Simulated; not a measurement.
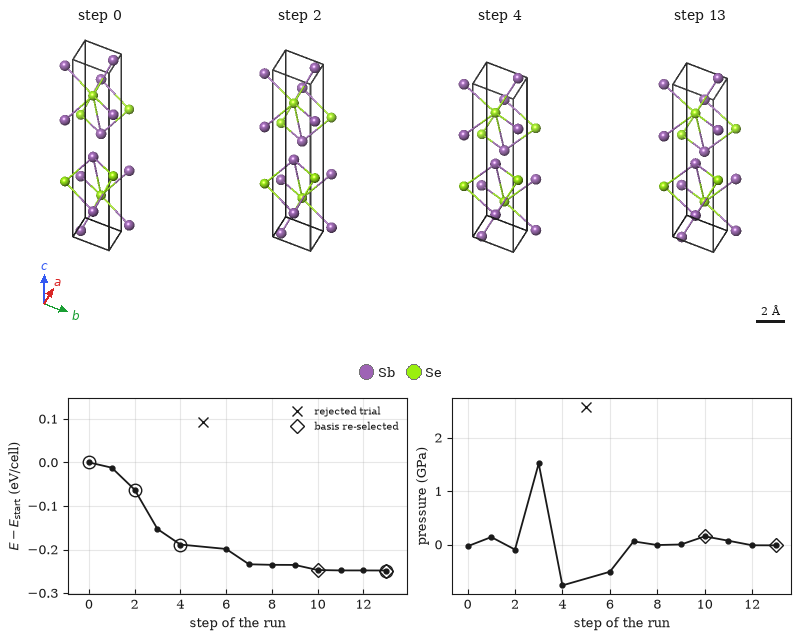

Frames of a relaxation of crystalline Sb2Se (a generated structure, set up in P6_3/mmc), marked on the history of the run. A ball-and-stick model of the cell of the calculation, seen from a free direction.

The calculation used an electronic-structure code, DFT PBE, scalar-relativistic, plane waves, PAW. Set-up: plane-wave cutoff 420 eV; k-point mesh 12 × 12 × 4; occupations gaussian; smearing width 0.1 eV; no spin polarisation; cell and atoms relaxed; force threshold 0.01 eV/Å; at most 80 steps.

> What happens along the run?

The largest moves relative to the cell, 0.20 Å, are those of Sb atoms. Se stays in place. Cell: a = b 3.609 → 4.045 Å (+12.1 %), c 13.832 → 11.885 Å (−14.1 %). Volume +7.9 %. Some distances before and after: Sb–Se 2.978 → 3.092 Å. Bond angles that change, for instance: Sb–Se–Sb 91.2° → 81.9°, Sb–Se–Sb 74.6° → 81.7°, Se–Sb–Se 74.6° → 81.7°. The space group stays P6_3/mmc (No. 194). After 10 accepted moves (13 points after the start) the energy has fallen by 0.248 eV per cell of the calculation. The largest force component goes from 0.059 to 0.0013 eV/Å. Pressure: −0.03 GPa at the start and −0.01 GPa at the end. The line search rejected the trial step at point 5 of the run, counted from 0. At 2 points the geometry stayed and the basis and grid were re-selected for the new cell (energy shift of 11.7 meV per cell of the calculation at most each time). Cost: 8.1 min on 1 thread of Arm Neoverse V1, with other jobs on the host, peak memory 0.68 GiB. Energy changes below include the shifts from bases selected anew. From step 0 to 2: Sb atoms move most (0.08 Å), volume +2.0 %, energy −62.6 meV per cell of the calculation. From step 2 to 4: Sb atoms move most (0.07 Å), volume +6.0 %, energy −0.126 eV per cell of the calculation. From step 4 to 13: Sb atoms move most (0.05 Å), volume −0.2 %, energy −59.6 meV per cell of the calculation.

Limits of the set-up: without a dispersion correction the spacing of layers or molecules that only dispersion holds together is unreliable.
